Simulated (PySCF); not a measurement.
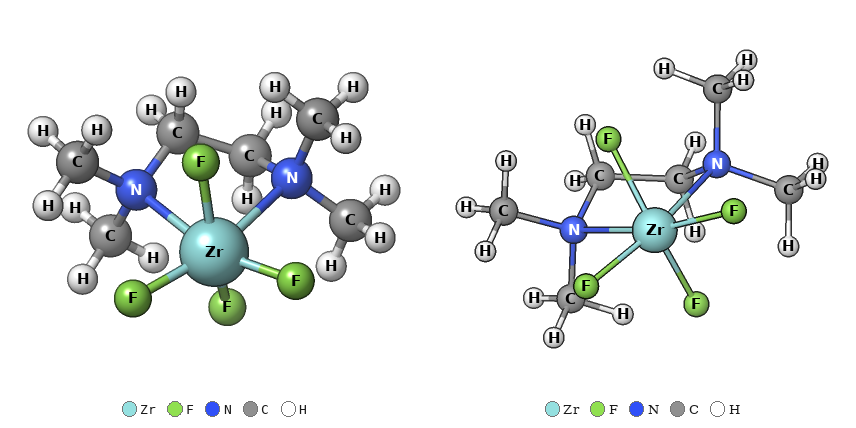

The same structure drawn twice, from different directions.

Charge 0, singlet. The computed structure is the end point of a PBE0-D3(BJ)/def2-SVP optimisation. No frequency run is at hand to confirm it as a minimum.

What does the picture show?

Formula C₆H₁₆F₄N₂Zr. Its SMILES string is `C[N]1(C)CC[N](C)(C)->[Zr]<-1([F])([F])([F])[F]`. This geometry has C2 symmetry. Coordination, clear cases only: 2 N tetrahedral; 6 C tetrahedral.

Cost: the PBE0-D3(BJ)/def2-SVP geometry optimisation behind this (29 atoms in its input) took 9.3 min on 2 threads of Intel Xeon Platinum 8259CL, with a peak memory of 2.4 GiB. The host was shared, so the time is rough.
